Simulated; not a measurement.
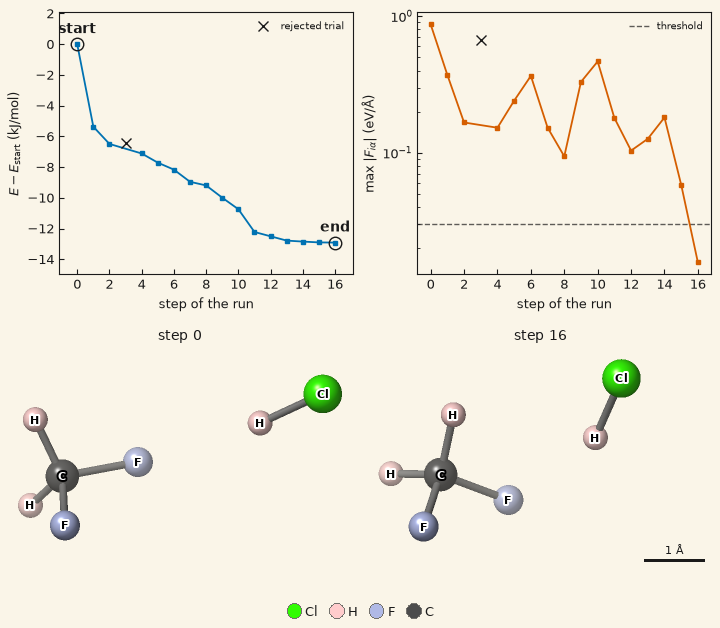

First and last geometry of a relaxation of CH3ClF2 (coarse preliminary run), with the history of the run. The picture is a ball-and-stick view, seen from a free direction.

Method: RKS PBE-D4/def2-SVP. Settings: force threshold 0.03 eV/Å; at most 250 steps.

Did the run converge, and what did it change?

Answer. It converged. The Cl atom moves most after the best rigid fit: 1.06 Å. By element the largest moves are Cl 1.06 Å, H 0.99 Å, F 0.69 Å, C 0.31 Å. Near-neighbour distances that change, for instance: C–F 1.349 → 1.382 Å, Cl–H 1.278 → 1.304 Å, C–H 1.096 → 1.113 Å, C–F 1.341 → 1.351 Å. Over 15 accepted moves (16 points after the start) the energy falls by 12.9 kJ/mol. The largest force component goes from 0.87 to 0.016 eV/Å. The line search rejected the trial step at point 3 of the run, counted from 0. The run took 9 s on 4 threads of Arm Neoverse V2, with other jobs on the host.

Limits of the set-up: the start holds two separate molecules, 2.3 Å apart at their closest, whose relative position is a soft coordinate.
